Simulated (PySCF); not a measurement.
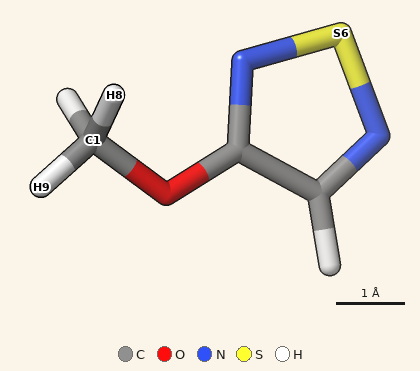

*The structure (stick view, seen at a tilt; atoms are numbered from 1 in the order of the input).*

Bond lengths as drawn: C–C 1.43 Å, C–H 1.07 to 1.09 Å, C–N 1.31 to 1.32 Å, C–O 1.33 to 1.42 Å and N–S 1.62 to 1.63 Å.

## Excited-state calculation, with input and output: C3H4N2OS

System: C3H4N2OS.
Method: TDA PBE0/6-31G, vertical, gas phase, core orbitals frozen in the response (PySCF 2.14.0).

Some settings of this run were made unusual or wrong on purpose. The geometry comes from this level: GFN2-xTB.

Log
```
final grid: 100056 points
cycle   1  E = -605.6700292006  dE =  4.848e+01  |g| = 6.894e+00  |ddm| = 9.681e+01
cycle   2  E = -655.6183451254  dE = -4.995e+01  |g| = 6.354e+00  |ddm| = 9.786e+01
cycle   3  E = -679.5932161018  dE = -2.397e+01  |g| = 5.770e+00  |ddm| = 2.521e+01
cycle   4  E = -691.4014348767  dE = -1.181e+01  |g| = 4.640e+00  |ddm| = 1.943e+01
cycle   5  E = -689.3138393608  dE =  2.088e+00  |g| = 4.742e+00  |ddm| = 9.374e+00
cycle   6  E = -696.9250409557  dE = -7.611e+00  |g| = 2.280e+00  |ddm| = 6.505e+00
cycle   7  E = -697.8112597891  dE = -8.862e-01  |g| = 1.941e+00  |ddm| = 2.235e+00
cycle   8  E = -698.5094294306  dE = -6.982e-01  |g| = 1.257e+00  |ddm| = 2.068e+00
cycle   9  E = -698.6411113097  dE = -1.317e-01  |g| = 1.022e+00  |ddm| = 1.587e+00
cycle  10  E = -698.9085033023  dE = -2.674e-01  |g| = 2.822e-01  |ddm| = 1.297e+00
cycle  11  E = -698.9193584579  dE = -1.086e-02  |g| = 1.987e-01  |ddm| = 5.491e-01
cycle  12  E = -698.9302795539  dE = -1.092e-02  |g| = 4.336e-02  |ddm| = 2.622e-01
cycle  13  E = -698.9306957897  dE = -4.162e-04  |g| = 2.252e-02  |ddm| = 6.962e-02
cycle  14  E = -698.9308094840  dE = -1.137e-04  |g| = 5.104e-03  |ddm| = 2.372e-02
cycle  15  E = -698.9308151023  dE = -5.618e-06  |g| = 1.601e-03  |ddm| = 6.282e-03
cycle  16  E = -698.9308156737  dE = -5.714e-07  |g| = 3.166e-04  |ddm| = 1.683e-03
cycle  17  E = -698.9308156949  dE = -2.121e-08  |g| = 1.057e-04  |ddm| = 4.033e-04
cycle  18  E = -698.9308156977  dE = -2.813e-09  |g| = 3.164e-05  |ddm| = 1.246e-04
cycle  19  E = -698.9308156980  dE = -2.688e-10  |g| = 5.601e-06  |ddm| = 5.619e-05
converged SCF energy = -698.9308156980

Static polarisability (au): isotropic 54.570, principal 30.718 56.875 76.116

Singlet excitations
state   eV       nm        f      main configurations
  1   5.1938    238.7   0.00094   H-1->L 0.99
  2   5.5881    221.9   0.17258   H->L 0.90
  3   6.4366    192.6   0.00878   H->L+1 0.49, H-3->L 0.48
  4   6.5749    188.6   0.00472   H->L+1 0.49, H-3->L 0.47
  5   7.1835    172.6   0.01918   H-2->L 0.50, H-1->L+1 0.38
  6   7.4880    165.6   0.04807   H-1->L+1 0.58, H-2->L 0.30

Triplet excitations (Tamm-Dancoff, eV): 3.8426 4.2498 4.6801 5.5792 6.0573
```

This output came from the following input.

Input
```
{"job": {"kind": "uv", "xc": "PBE0", "basis": "6-31G", "nstates": 6, "ntriplets": 5, "tda": true, "scf": {"guess": "1e", "max_cycle": 68}}, "charge": 0, "multiplicity": 1}
C     -1.839452     0.401528    -0.275897
O     -0.899714    -0.584099     0.114508
C      0.374367    -0.202774     0.090667
C      1.455002    -1.057770     0.454799
N      2.614461    -0.465644     0.354006
S      2.398975     1.060220    -0.158804
N      0.775156     0.998507    -0.267865
H     -1.777397     1.271287     0.382258
H     -2.817868    -0.066896    -0.196972
H     -1.651627     0.725299    -1.302317
H      1.373522    -2.076987     0.779652
```

The first line tells a small driver script what to run in PySCF; the rest is the geometry in Å.

Run as:
```bash
OMP_NUM_THREADS=1 python <driver script> task.json out
```

What the run reported

- outcome: converged
- total energy: −698.930816 hartree
- HOMO: −7.33 eV
- LUMO: −1.30 eV
- dipole moment: 2.09 D
- mean polarisability: 54.57 a.u.
- lowest singlet excitation: 5.19 eV
- hardware: 1 CPU thread, shared host
- wall time: 12 s
- peak memory: 0.45 GiB

Diagnosis

Some settings of this run were drawn to be unusual or wrong. It converged; results that depend on the unusual settings are not reference values.

Hardware used: one thread of Arm Neoverse V1. The machine was shared with other jobs.
